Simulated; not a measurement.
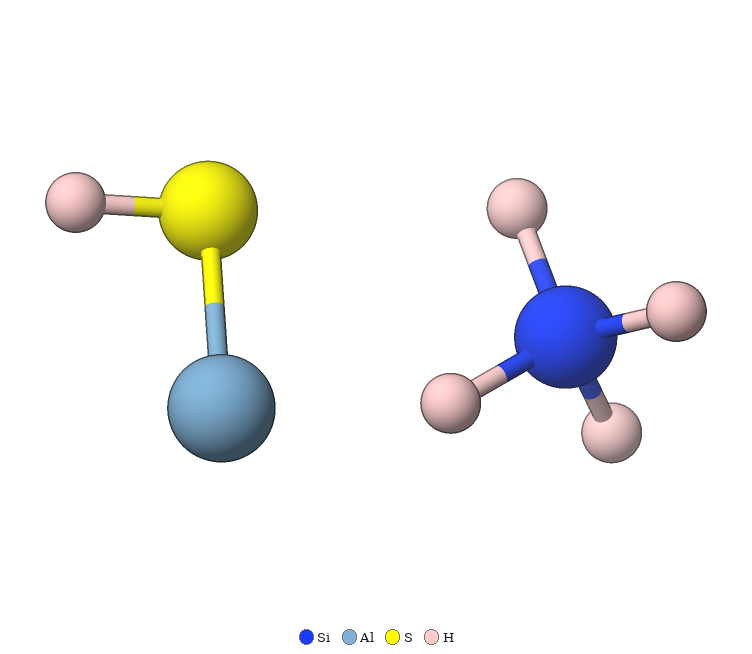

Figure made from data computed with an electronic-structure code.

What is the molecular formula?

AlH5SSi, 8 atoms: 1 aluminium, 5 hydrogen, 1 sulfur and 1 silicon. Judged by distances it falls into 2 fragments: SiH4, AlHS.

How many bonds of each kind are drawn?

4 Si–H, 1 Al–S, 1 S–H. Sticks follow a distance rule.

The PBE0-D4/def2-TZVP run behind this (8 atoms in its input) took 16 s (wall time) on 2 threads of Arm Neoverse V1. The host was shared, and the program was a development build.
